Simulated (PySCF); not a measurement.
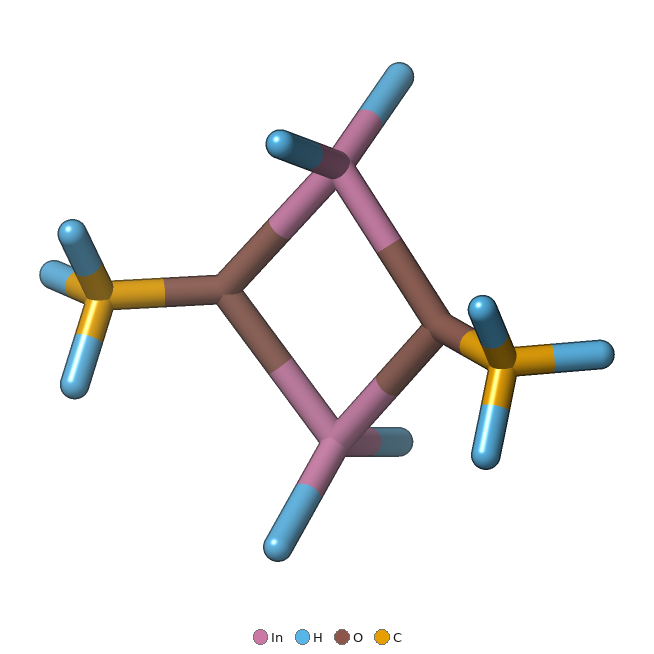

The computed structure is the end point of a PBE0-D3(BJ)/def2-SVP optimisation. No frequency run is at hand to confirm it as a minimum. Level of theory: PBE0/def2-SVPD, gas phase, core potentials on In (PySCF 2.14.0). Excitations: vertical, linear response.

Computed properties:

The species is C2H10In2O2.
- dipole moment: 1.00 D
- HOMO energy (Kohn–Sham orbital): −7.70 eV
- LUMO energy (Kohn–Sham orbital): −0.81 eV
- HOMO–LUMO gap: 6.89 eV
- mean static polarisability: 106.7 bohr³
- lowest vertical singlet excitation: 5.72 eV
- its oscillator strength: 0.001
- brightest of the 10 lowest singlets: 6.61 eV
- its oscillator strength: 0.04

The TDDFT PBE0/def2-SVPD run behind this (16 atoms in its input) took 4.8 min (wall time) on one thread of Arm Neoverse V1, with a peak memory of 1.1 GiB. The host was shared with other jobs.
